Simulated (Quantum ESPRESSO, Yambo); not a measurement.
# Quasiparticle gap of MoSeS (2H monolayer (Janus)) in Yambo, part 3 of 3

How does a plane-wave GW calculation on MoSeS (2H monolayer (Janus)) run from the first input to the gap?

Quantum ESPRESSO 7.5 and Yambo 5.3.0; PBE and many-body steps on it, plane waves. Known limits of the many-body steps: not at the basis limit; no spin-orbit coupling.

So far. Step 3 (Bands along the symmetry lines): The gap is 1.560 eV, as in the run before at this level. Step 4 (Empty states on the mesh, 9×9×1 mesh, 306 bands): On this mesh the gap is 1.560 eV.

### Step 6. Screening and self-energy, 9×9×1 mesh, 154 bands, screening to 142.9 eV

Now the one-shot GW correction: screening in the RPA, then the self-energy of the levels asked for.

This step: G0W0 on PBE, plane waves, norm-conserving pseudopotentials.

File gw2.in:

```
HF_and_locXC
gw0
dyson
ppa
em1d
rim_cut
rim_w
RandQpts= 3000000
RandGvec= 100 RL
CUTGeo= "slab z"
RandGvecW= 9 RL
EXXRLvcs= 104 Ry
VXCRLvcs= 416 Ry
Chimod= "HARTREE"
% BndsRnXp
 1 | 154 |
%
NGsBlkXp= 10.5 Ry
% LongDrXp
 1 | 1 | 0 |
%
% GbndRnge
 1 | 154 |
%
DysSolver= "n"
ExtendOut
PPAPntXp= 27.21138 eV
% QPkrange
 1 | 1 | 21 | 24 |
 12 | 12 | 21 | 24 |
%
```

Run with:

```sh
OMP_NUM_THREADS=1 mpirun -n 8 yambo -F gw2.in -J gw2 -C gw2 > gw2.log
```

The log of the run:

```text
 Yambo, version 5.3.0

 [02] CORE Variables Setup
 =========================

  [... cell, symmetries and grids as in the set-up ...]

  [02.05] Energies & Occupations
  ==============================

  [X] === General ===
  [X] Electronic Temperature                        :  0.000000  0.000000 [eV K]
  [X] Bosonic    Temperature                        :  0.000000  0.000000 [eV K]
  [X] Finite Temperature mode                       : no
  [X] El. density                                   :  0.30025E+24 [cm-3]
  [X] Fermi Level                                   :  1.149714 [eV]

  [X] === Gaps and Widths ===
  [X] Conduction Band Min                           :  1.559725 [eV]
  [X] Valence Band Max                              :  0.000000 [eV]
  [X] Filled Bands                                  :  22
  [X] Empty Bands                                   :   23  306
  [X] Direct Gap                                    :  1.565663 [eV]
  [X] Direct Gap localized at k                     :  12
  [X] Indirect Gap                                  :  1.559725 [eV]
  [X] Indirect Gap between kpts                     :   1  12
  [X] Last valence band width                       :  0.883112 [eV]
  [X] 1st conduction band width                     :  1.241595 [eV]

 [03] Transferred momenta grid and indexing
 ==========================================

 IBZ Q-points                                      :  12
 BZ  Q-points                                      :   81

 K/Q-points units:
 rlu = crystal or reduced units; cc = cartesian coordinates; iku = interal k-units

 Q [ 1]         [rlu]:  0.000000  0.000000  0.000000
 Q [ 2]         [rlu]: -0.37248E-18  0.11111       0.0000
 Q [ 3]         [rlu]: -0.74497E-18  0.22222       0.0000
 Q [ 4]         [rlu]: -0.11175E-17  0.33333       0.0000
 Q [ 5]         [rlu]: -0.14899E-17  0.44444       0.0000
 Q [ 6]         [rlu]:  0.111111  0.111111  0.000000
 Q [ 7]         [rlu]:  0.111111  0.222222  0.000000
 Q [ 8]         [rlu]:  0.111111  0.333333  0.000000
 Q [ 9]         [rlu]:  0.111111  0.444444  0.000000
 Q [10]         [rlu]:  0.222222  0.222222  0.000000
 Q [11]         [rlu]:  0.222222  0.333333  0.000000
 Q [12]         [rlu]:  0.333333  0.333333  0.000000

 [04] Coloumb potential Random Integration (RIM)
 ===============================================

 Performing RIM of v_slab

  [04.01] RIM initialization
  ==========================

  * Diagonal components only detected *

  8 x (sBL volume)        :  0.024773 [a.u.]
  sBZ random points       :  3000000
  Points outside the sBZ  :  24001124
  RL volume               :  0.250822 [a.u.]
  Integrated volume       :  0.250811 [a.u.]

  [04.02] RIM integrals
  =====================

  Gamma point sphere radius             :  0.030800 [a.u.]
  Points outside the sphere             :  2398760
  [Int_sBZ(q=0) 1/q^2]*(Vol_sBZ)^(-1/3) =:  7.357324
                                 should be <:  7.795600

  Summary of Coulomb integrals for non-metallic bands |Q|[au] RIM/Bare

  Q [1] 0.100000E-4 0.943779 * Q [2] 0.131173 0.942365
  Q [6] 0.227199 1.005655 * Q [3] 0.262346 1.011400
  Q [7] 0.347051 1.013540 * Q [4] 0.393519 1.012379
  Q [10] 0.454397 1.010283 * Q [8] 0.472951 1.009718
  Q [5] 0.524692 1.008232 * Q [11] 0.571770 1.007012
  Q [9] 0.601111 1.006407 * Q [12] 0.681596 1.004993
  Non-periodic chartesian directions : none
  Optical renormalization            :  30.23562 [au]
  Polarizability dimension           : length

 [05] Coloumb potential CutOffslab
 =================================

 Cut directionsZ
 Slab Cutoff:Z
 Symmetry test passed : yes

 [WARNING] [Xp] User bands 1-154 break level degeneracy

 [06] Dipoles
 ============

  [06.01] Setup: observables and procedures
  =========================================

  [WARNING] [x,Vnl] slows the Dipoles computation. To neglect it rename the ns.kb_pp file

 [07] Dynamic Dielectric Matrix (PPA)
 ====================================

 [SLK-Inversion]  Pools        :  2
 [SLK-Inversion]  BLACS grid   :  2  2

 [WR./gw2//ndb.pp]---------------------------------------------------------------
  Brillouin Zone Q/K grids (IBZ/BZ)                :   12   81   12   81
  RL vectors                                       :  21345 [WF]
  Coulomb cutoff potential                         : slab z
  Electronic Temperature                           :  0.000000 [K]
  Bosonic    Temperature                           :  0.000000 [K]
  PPA    diel. fun.  energies                      : Perdew, Burke & Ernzerhof(X)+Perdew, Burke & Ernzerhof(C)
  wavefunctions                                    : Perdew, Burke & Ernzerhof(X)+Perdew, Burke & Ernzerhof(C)
  Global Gauge                                     : length
  X matrix size                                    :   553
  X band range                                     :    1  154
  X e/h energy range                               : -1.000000 -1.000000 [eV]
  X Time ordering                                  : R
  X Hxc Kernel                                     : HARTREE
  X Drude frequency                                :  0.000000  0.000000
  X poles                                          :  100.0000 [o/o]
  RL vectors in the sum                            :  21345
  [r,Vnl] included                                 : yes
  Field direction                                  :  0.707107E-5  0.707107E-5   0.00000
  BZ energy Double Grid                            : no
  BZ energy DbGd points                            : 0
  BZ Q point size factor                           : -1.000000
  X Optical Averaged directions                    : none

 [08] Local Exchange-Correlation + Non-Local Fock
 ================================================

 [VXC] Plane waves :  141473
 [EXS] Plane waves :  17607

 QP @ state[ 1 ] K range:  1  1
 QP @ state[ 1 ] b range:  21  24
 QP @ state[ 2 ] K range:  12  12
 QP @ state[ 2 ] b range:  21  24

 [xc] Functional : Perdew, Burke & Ernzerhof(X)+Perdew, Burke & Ernzerhof(C)
 [xc] LIBXC used to calculate xc functional
  PP Number of Atomic Species                      :  3
  NLCC RL compoments                               :  141473
  PP Number of Atomic Species                      :  3
  NLCC RL compoments                               :  141473

 [xc] E_xc :  -35.40882 [Ha]
      E_xc :  -70.81763 [Ry]

  Local XC kind (lXC) : Perdew, Burke & Ernzerhof(X)+Perdew, Burke & Ernzerhof(C)
  Non-Local XC kind (nlXC) : Hartree-Fock

  Corrections @ K [1] :  [eV]
 <21|nlXC|21> = -18.04762 -0.54065E-17 <21|lXC|21> = -16.63590  0.18882E-15
 <22|nlXC|22> = -16.30883 -0.92411E-18 <22|lXC|22> = -15.27130  0.000000
 <23|nlXC|23> = -11.34674 -0.97560E-18 <23|lXC|23> = -15.76182 -0.56645E-15
 <24|nlXC|24> = -11.34673  0.82234E-18 <24|lXC|24> = -15.76182  0.18882E-15

  Corrections @ K [12] :  [eV]
 <21|nlXC|21> = -17.86838  0.21745E-17 <21|lXC|21> = -14.94061  0.000000
 <22|nlXC|22> = -16.77314 -0.17028E-17 <22|lXC|22> = -16.36987  0.000000
 <23|nlXC|23> = -13.48227 -0.17398E-18 <23|lXC|23> = -17.55933 -0.94408E-16
 <24|nlXC|24> = -10.74070  0.71454E-18 <24|lXC|24> = -15.54089 -0.94408E-16

  [08.01] Hartree-Fock occupations report
  =======================================

  [Hartree-Fock] === General ===
  [Hartree-Fock] Electronic Temperature             :  0.000000  0.000000 [eV K]
  [Hartree-Fock] Bosonic    Temperature             :  0.000000  0.000000 [eV K]
  [Hartree-Fock] Finite Temperature mode            : no
  [Hartree-Fock] El. density                        :  0.30025E+24 [cm-3]
  [Hartree-Fock] Fermi Level                        :  1.149714 [eV]

  [Hartree-Fock] === Gaps and Widths ===
  [Hartree-Fock] Conduction Band Min                :  1.789547 [eV]
  [Hartree-Fock] Valence Band Max                   : -0.078765 [eV]
  [Hartree-Fock] Filled Bands                       :  22
  [Hartree-Fock] Empty Bands                        :   23  306
  [Hartree-Fock] Direct Gap                         :  2.121021 [eV]
  [Hartree-Fock] Direct Gap localized at k          :  11
  [Hartree-Fock] Indirect Gap                       :  1.868312 [eV]
  [Hartree-Fock] Indirect Gap between kpts          :   2   7
  [Hartree-Fock] Last valence band width            :  0.958758 [eV]
  [Hartree-Fock] 1st conduction band width          :  5.426855 [eV]

 [09] Dyson equation: Newton solver
 ==================================

  [09.01] RIM-W interpolation
  ===========================

  [WARNING] RIM-W works only for 2D semiconductors with slab cutoff
  Found compatible q grid: 2D
  q_min[ 1 ]:  0.11111      0.64209E-11   0.0000     [rlu]
   0.111111  0.055556  0.000000 [iku]
  q_min[ 2 ]:  0.37248E-18  0.11111       0.0000     [rlu]
  -0.39452E-11  0.11111       0.0000     [iku]
  G-vectors :   9
  G-vectors loaded:   61
  Number of interpolated frequencies:  2

  Evaluating coefficients q = 0
  Evaluating coefficients q = 0

  [09.02] RIM-W integrals
  =======================

  8 x (sBL volume)        :  0.024773 [a.u.]
  sBZ random points       :  3000000
  Points outside the sBZ  :  24001124
  RL volume               :  0.250822 [a.u.]
  Integrated volume       :  0.250811 [a.u.]

  [09.03] RIM integrals
  =====================

  Comparison between head Wc = W - v averages: < Wc > [au] RIM-W/RIM

   < -Wc [Q = 1] > 0.291947E-1 0.462065E-4 * < -Wc [Q = 2] > 0.005378 0.005266
   < -Wc [Q = 3] > 0.001128 0.001111 * < -Wc [Q = 4] > 0.409743E-3 0.406240E-3
   < -Wc [Q = 5] > 0.193200E-3 0.192141E-3 * < -Wc [Q = 6] > 0.001593 0.001565
   < -Wc [Q = 7] > 0.564386E-3 0.558868E-3 * < -Wc [Q = 8] > 0.254718E-3 0.253230E-3
   < -Wc [Q = 9] > 0.134117E-3 0.133569E-3 * < -Wc [Q = 10] > 0.283318E-3 0.281645E-3
   < -Wc [Q = 11] > 0.154226E-3 0.153623E-3 * < -Wc [Q = 12] > 0.952712E-4 0.949956E-4

  Comparison between head Wc = W - v averages: < Wc > [au] RIM-W/RIM

   < -Wc [G = 1,G`=0] > 0.291947E-1 0.462065E-4 * < -Wc [G = 2,G`=0] >-0.001334 0.000000
   < -Wc [G = 3,G`=0] >-0.001334 0.000000 * < -Wc [G = 4,G`=0] >-0.109982E-4  0.00000
   < -Wc [G = 5,G`=0] >-0.109979E-4  0.00000 * < -Wc [G = 6,G`=0] > 0.105248E-3  0.00000
   < -Wc [G = 7,G`=0] > 0.105248E-3  0.00000 * < -Wc [G = 8,G`=0] >-0.123638E-4  0.00000
   < -Wc [G = 9,G`=0] >-0.123639E-4  0.00000

 [10] G0W0 (W PPA)
 =================

 [  GW  ] Bands range     :    1  154
 [GW/PPA] G damping       :  0.100000 [eV]

 QP @ state[ 1 ] K range:  1  1
 QP @ state[ 1 ] b range:  21  24
 QP @ state[ 2 ] K range:  12  12
 QP @ state[ 2 ] b range:  21  24

  Sc/G bands                                       :    1  154
  Sc/G damping                                     :  0.100000 ev
  Sc bands terminator                              : no
  Sx RL components                                 :  17607

  QP @ state[ 1 ] K range                          :  1  1
  QP @ state[ 1 ] b range                          :  21  24
  QP @ state[ 2 ] K range                          :  12  12
  QP @ state[ 2 ] b range                          :  21  24
  GF energies kind                                 : Perdew, Burke & Ernzerhof(X)+Perdew, Burke & Ernzerhof(C)
  GF WF`s kind                                     : Perdew, Burke & Ernzerhof(X)+Perdew, Burke & Ernzerhof(C)
  Xs energies kind                                 : Perdew, Burke & Ernzerhof(X)+Perdew, Burke & Ernzerhof(C)
  Xs WF`s kind                                     : Perdew, Burke & Ernzerhof(X)+Perdew, Burke & Ernzerhof(C)

 [14] Game Over & Game summary
```

This step gave:

```
G0W0 gap on the points computed              : 2.430 eV
starting gap on the mesh                     : 1.560 eV
k of the valence top                         : 0.3333, 0.3333, 0
k of the conduction bottom                   : 0.3333, 0.3333, 0
least direct G0W0 gap on the computed points : 2.430 eV
Z at the valence top                         : 0.7468
Z at the conduction bottom                   : 0.7414
```

The gap on the mesh goes from 1.56 eV to 2.43 eV, a correction of +0.87 eV.

Limits: finite bands, cutoff and mesh; no spin-orbit coupling. v1 is the top filled band, c1 the lowest empty one. Levels before and after the correction, in eV, zero at the valence-band top of each column:

```csv
,conduction bottom,valence top
Kohn-Sham,1.56,0.00
G0W0,2.43,0.00
```

```csv
,level,energy (eV)
Kohn-Sham,(0.333 0.333 0) v2,-2.089
Kohn-Sham,(0.333 0.333 0) v1,-0.006
Kohn-Sham,(0.333 0.333 0) c1,1.560
Kohn-Sham,(0.333 0.333 0) c2,2.838
G0W0,(0.333 0.333 0) v2,-2.543
G0W0,(0.333 0.333 0) v1,0.000
G0W0,(0.333 0.333 0) c1,2.430
G0W0,(0.333 0.333 0) c2,3.638
```

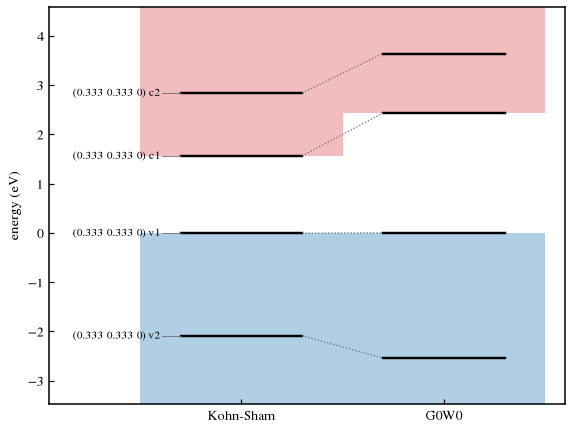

Levels before and after the correction. Shaded: valence and conduction bands.

### Step 7. Where the time went

Times are wall times on the hardware named with each run, good to a factor of about two.

```csv
step,time,memory (GiB)
ground state,31 s,1.3
bands along the symmetry lines,12 s,1.1
empty states on the mesh,2 min,2.3
```

### Step 8. Summary of results

```
PBE gap              : 1.56 eV, indirect (only 6 meV under the direct gap)
G0W0 gap on the mesh : 2.43 eV
GW settings          : 9×9×1 mesh, 154 bands, screening to 142.9 eV, Godby-Needs plasmon pole
known limits         : not at the basis limit; no spin-orbit coupling
```

In words: G0W0 moves the gap on the mesh from 1.56 eV to 2.43 eV (+0.87 eV), with Z of 0.75 and 0.74 at the edges. Only 2 of the mesh's irreducible points were corrected, so a valley elsewhere could overtake. The dearest step here is «screening and self-energy». Against experiment, by G0W0@PBE: the direct gap of 2.43 eV lies +0.68 eV from the measured 1.755 eV (exciton, 77 K, on SiO2/Si, 2021). An exciton line or allowed optical edge lies below the quasiparticle gap by the binding energy; a forbidden edge can push the onset above it. The computed sheet is free-standing; a substrate or cover screens it further and lowers both gap and binding, while the exciton line moves little. The calculation has static nuclei and no excitons; a measured gap holds zero-point and thermal motion, which mostly lowers it. Bands and cutoff are finite, so the gap is not at the basis limit. The miss can reach some tenths of an eV and take either sign; the mesh is an error of its own. In the G0W0 run levels were corrected at 2 k points alone, so a gap called «on the mesh» is the least over those, and an edge elsewhere would be missed. The many-body steps are scalar-relativistic: spin-orbit coupling is not in them.

[Paths, hosts, dates, memory and timing lines, banners, echoed tables and standing remarks are left out of the program output.]

[Logs are printed without paths, hosts, clocks, repeated set-up lines and the standing remarks that a program may print on its own settings, such as how far it seeks lower states.]

[Runs of the session that timed out or met a known fault of the program may be left out.]

[Hosts, paths, dates, database ids (printed as entryN), source tags and the programs' standing remarks are cut or masked in the printed files.]
